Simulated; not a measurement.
Consider Rh(111).

The structure is that after relaxation.

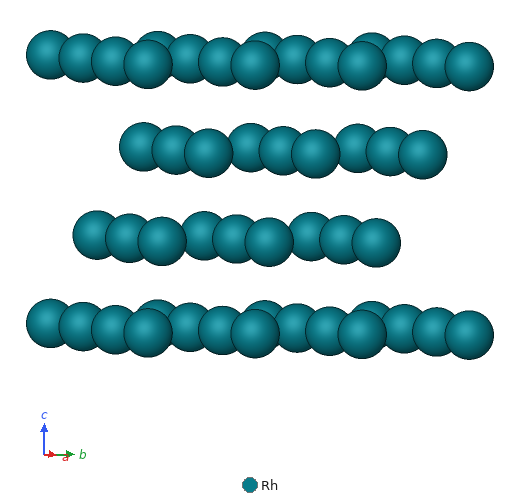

The structure (rhodium blue). 3×3×1 cells are drawn. Some periodic images of atoms are drawn too.

The cell holds 4 atoms: 4 Rh. Its edges and angles: a = 2.687 Å, b = 2.687 Å, c = 24.582 Å, α = 90.0°, β = 90.0°, γ = 60.0°. Vacuum lies along c.

```
Rh
1.0
     2.68701    0.00000    0.00000
     1.34350    2.32702    0.00000
     0.00000    0.00000   24.58179
Rh
4
Cartesian
  0.0000 0.0000 9.0000
  1.3435 0.7757 11.1939
  2.6870 1.5513 13.3850
  0.0000 0.0000 15.5742
```

Method: plane-wave DFT, PBE, built-in PAW. Run with cutoff 420 eV, 13×13×1 k-mesh, smearing width 0.1 eV, metal Rh, face 111, adsorbate CN, site top, 4 layers, coverage 0, PAW set soft 2. Values taken over the cell's volume include its vacuum. The main runs have no spin polarisation; a magnetic state could lie lower and would change these results.

Running mean over 2.194 Å of the planar mean; the ramp of the sawtooth is left out.

Q: Predict the electron's electrostatic potential energy less the Fermi level against z.

In the vacuum the potential turns flat, and its height over the Fermi level, 5.19 eV, is the work function of the face beside that plateau.

Table of electron's electrostatic potential energy less the Fermi level by z:

```csv
z (Å),electron's electrostatic potential energy less the Fermi level (eV)
4,5.19
5,5.19
6,5.12
7,4.18
8,-5.54
9,-12.7
10,-13.1
11,-13.2
12,-13.3
13,-13.3
14,-13.2
15,-13.0
16,-11.5
17,0.159
18,4.87
19,5.17
20,5.19
21,5.19
```

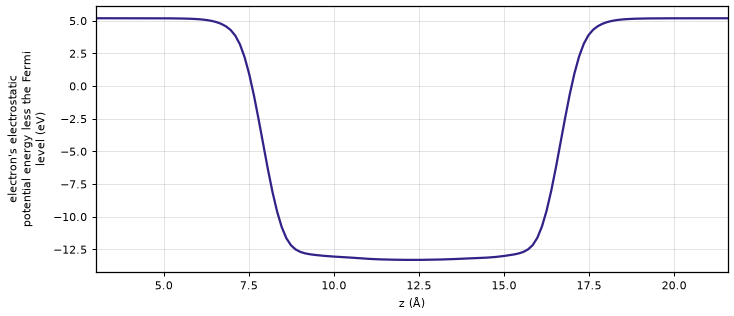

Electron's electrostatic potential energy less the Fermi level against z.

Measured cost of this study's runs, whether or not they are used above, all on 4 threads of Arm Neoverse V1, shared host:

| run | level | formula | atoms | k-mesh | cutoff | wall time |
| --- | --- | --- | --- | --- | --- | --- |
| relaxation of atoms | PBE | Rh | 4 | 13×13×1 | 420 eV | 11 s |
| relaxation of atoms | PBE | Rh36CN | 38 | 5×5×1 | 420 eV | 12 min |
| relaxation of atoms and DOS | PBE | Rh16CN | 18 | 7×7×1 | 420 eV | 3.1 min |
| relaxation of atoms and DOS | PBE | Rh8CN | 20 | 7×7×1 | 420 eV | 7.1 min |
| relaxation of atoms | PBE | Rh4CN | 6 | 13×13×1 | 420 eV | 38 s |
| SCF | PBE | Rh16CN | 18 | 7×7×1 | 420 eV | 48 s |
| SCF | revPBE | Rh16CN | 18 | 7×7×1 | 420 eV | 48 s |
| SCF | RPBE | Rh16CN | 18 | 7×7×1 | 420 eV | 48 s |
| SCF | PBE | Rh16CN | 18 | 7×7×1 | 1240 eV | 5.6 min |
| relaxation of atoms (altered settings) | PBE | Rh4CN | 6 | 9×9×1 | 420 eV | 28 s |
| relaxation of atoms (altered settings) | PBE | Rh | 4 | 16×16×1 | 420 eV | 15 s |

[Logs are printed without paths, hosts, clocks, repeated set-up lines and the standing remarks that a program may print on its own settings, such as how far it seeks lower states.]

[Hosts, paths, dates, database ids (printed as entryN), source tags and the programs' standing remarks are cut or masked in the printed files.]

[Maps of the electrostatic potential energy from the program leave out the sawtooth potential of an applied field or a dipole correction, so their vacuum need not be flat; planar profiles and work functions include it.]
